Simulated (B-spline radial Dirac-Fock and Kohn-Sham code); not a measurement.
Lr²⁺, configuration [Rn] 5f14 7s1. Method: Thomson × f² and Klein–Nishina × S on Dirac–Fock densities, without anomalous dispersion (computed with a radial B-spline solver).

What should this plot look like? Coherent and incoherent photon scattering cross sections against photon energy, computed at the marked points and joined by straight lines.

Coherent scattering falls from 6610 b at 1.00 keV to 41.4 b at 200 keV. Incoherent scattering is largest at 100 keV among the points computed (40.4 b).

Here it is:

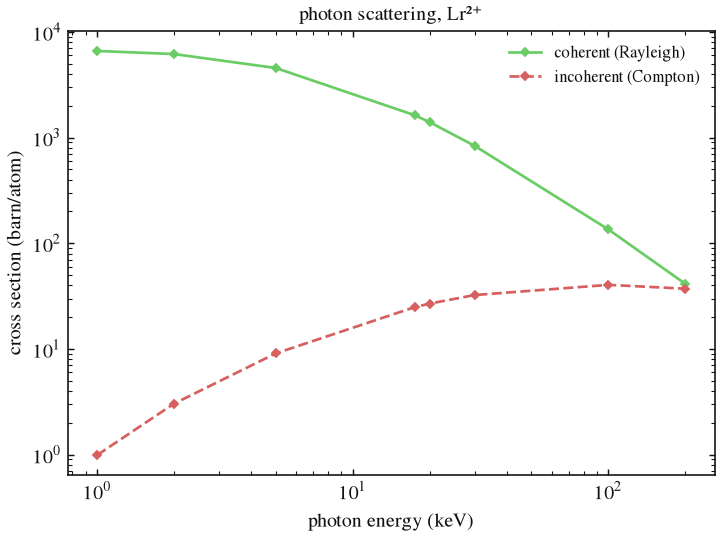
